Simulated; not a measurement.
Consider 1 ML Ni on Au(001), 2 substrate layers.

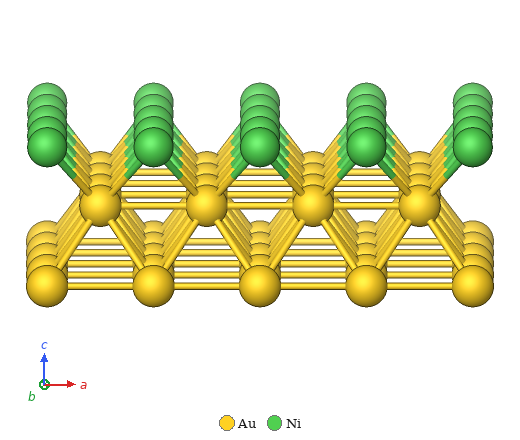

The structure (gold yellow, nickel green). 4×4×1 cells are drawn. Some periodic images of atoms are drawn too.

The cell holds 3 atoms: 2 Au and 1 Ni. Cell: a = 2.878 Å, b = 2.878 Å, c = 17.777 Å, α = 90.0°, β = 90.0°, γ = 90.0°. pseudomorphic film on a typed substrate lattice, hard-sphere layer spacings, unrelaxed, 14 A of vacuum. Vacuum lies along c.

```xyz
3
Lattice="2.8779 0.0000 0.0000 0.0000 2.8779 0.0000 0.0000 0.0000 17.7773" Properties=species:S:1:pos:R:3
Au    0.0000    0.0000    7.0000
Au    1.4390    1.4390    9.0350
Ni    0.0000    0.0000   10.7773
```

Computed with an electronic-structure code: PBE; plane-wave spin-polarised DFT, collinear, PAW, self-consistent single point; PAW set soft_1. Run with cutoff 420 eV, 16×16×1 k-mesh, Fermi-Dirac occupations, smearing width 0.1 eV, search for lower states off, initial order ferro +, supercell matrix ([1, 0, 0], [0, 1, 0], [0, 0, 1]), start orbitals atoms, PAW set soft 1, starting moments 0 0 1 μB. The run is spin-polarised. Functional: PBE. The program's own search for lower states was off in the run that this rests on.

What does the calculation give for the site moment?

The site moments add up to 0.72 μB, near the cell's 0.68 μB; the space between the atoms is polarised against them. Of the site moment by atom, the largest in size is 0.708 μB, on Ni3.

Site moment by atom:

```
atom  site moment (μB)
 Au1            -0.006
 Au2             0.020
 Ni3             0.708
```

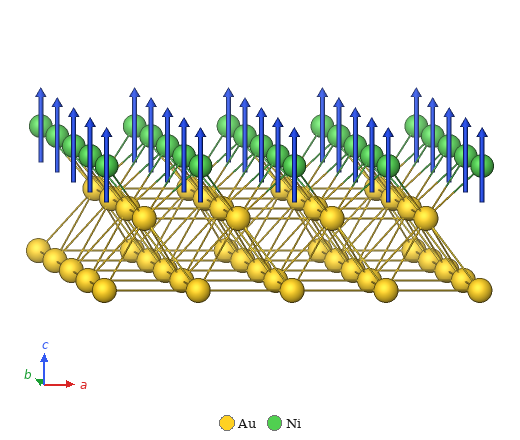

Site moment as arrows, the longest 0.708 μB. Up and down stand for the sign. Arrows give size and sign along the axis of quantisation, drawn up and down the page. 4×4×1 cells are drawn.

[Logs and program files are shortened in this print: banners, set-up blocks, solver, clock and traceback lines can be left out without a mark of their own.]

The run (SCF, PBE, spin-polarised, NiAu2, 3 atoms, k-mesh 16×16×1, cutoff 420 eV) took 17 s on 4 threads of Arm Neoverse V2, shared host.

[Logs are printed without paths, hosts, clocks, repeated set-up lines and the standing remarks that a program may print on its own settings, such as how far it seeks lower states.]

[Hosts, paths, dates, database ids (printed as entryN), source tags and the programs' standing remarks are cut or masked in the printed files.]

[Where a cell is said to come from a database of computed structures, the database is the Materials Project.]
